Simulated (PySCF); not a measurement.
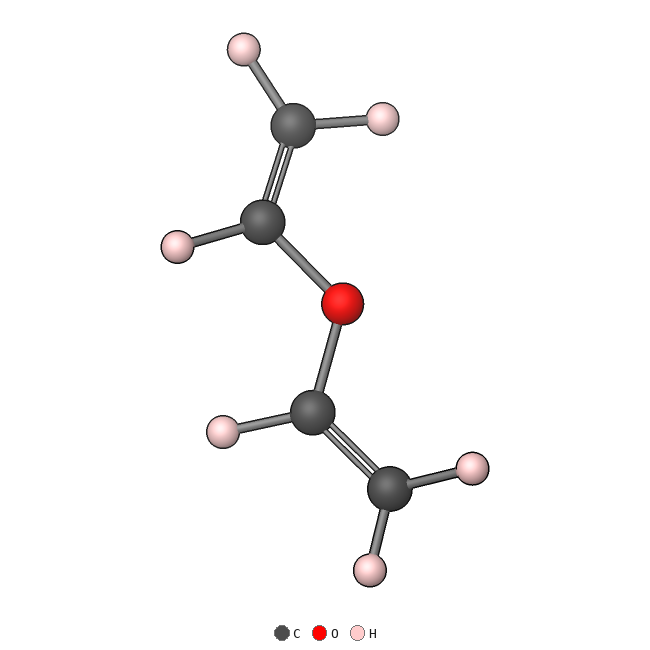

Geometry: a distorted geometry made from a computed GFN2-xTB structure, not a minimum. Method: B3LYP/def2-SVPD, gas phase (PySCF 2.14.0). Excitations: vertical, linear response.

Give the HOMO energy (Kohn–Sham orbital) at this level.

Answer. −6.33 eV.

Give the mean static polarisability at this level.

Answer. 63.3 bohr³.

Give the LUMO energy (Kohn–Sham orbital) at this level.

Answer. −0.43 eV.

Give the dipole moment at this level.

Answer. 1.37 D.

Time and hardware: the TDDFT B3LYP/def2-SVPD run behind this (11 atoms in its input) took 8.4 s of wall time on one thread (processor not recorded).
